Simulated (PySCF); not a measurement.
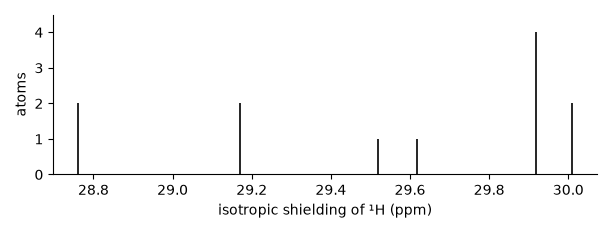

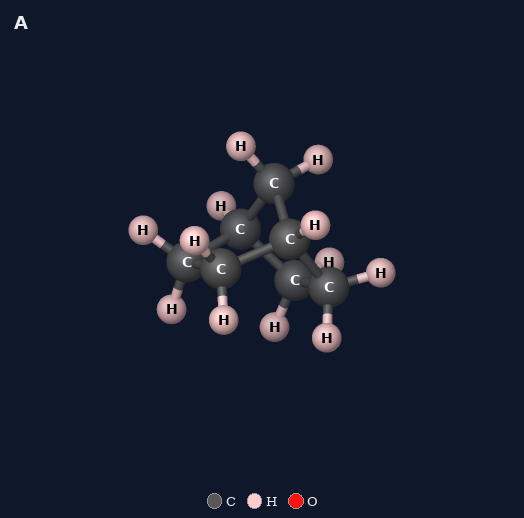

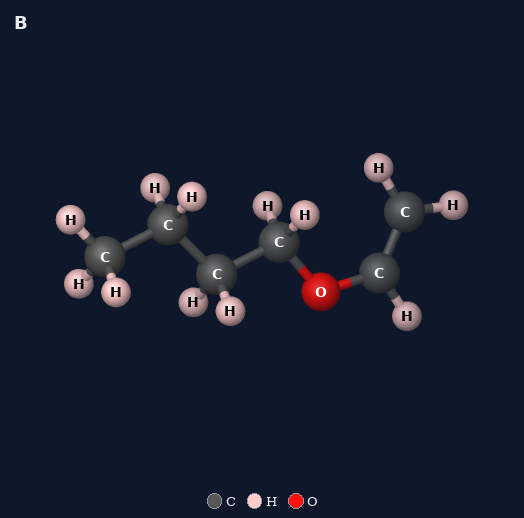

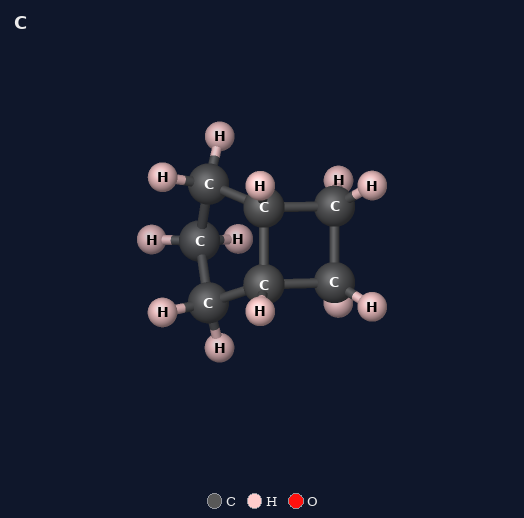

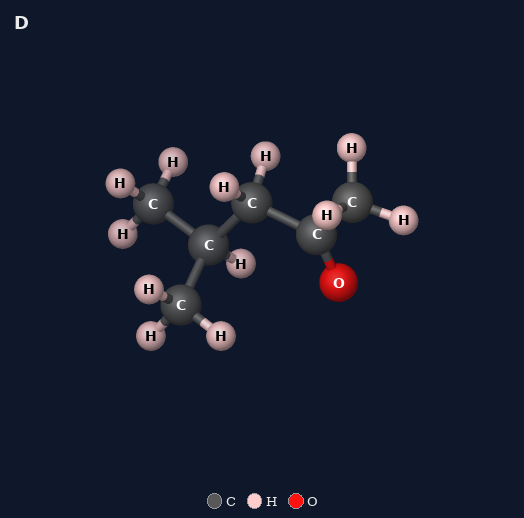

The sticks are computed shieldings of one of the molecules, for one fixed geometry (PBE0-D3(BJ)/def2-SVP) with near-equal lines merged to their mean. Low shielding means a high chemical shift. Method: GIAO PBE0/pcSseg-1 NMR shielding, non-relativistic, gas phase (PySCF 2.14.0).

Question: Match the spectrum to a structure.

Answer: C, `C1C[C@@H]2CC[C@@H]2C1`. Its 12 H atoms give lines at 28.76 (2 atoms), 29.17 (2 atoms), 29.52, 29.62, 29.92 (4 atoms), 30.01 (2 atoms) ppm.

Time and hardware: 4 timed runs behind this (PBE0/pcSseg-1 NMR shielding; inputs of 19 atoms) needed 21 to 50 s of wall time each, on one thread (processor not recorded).
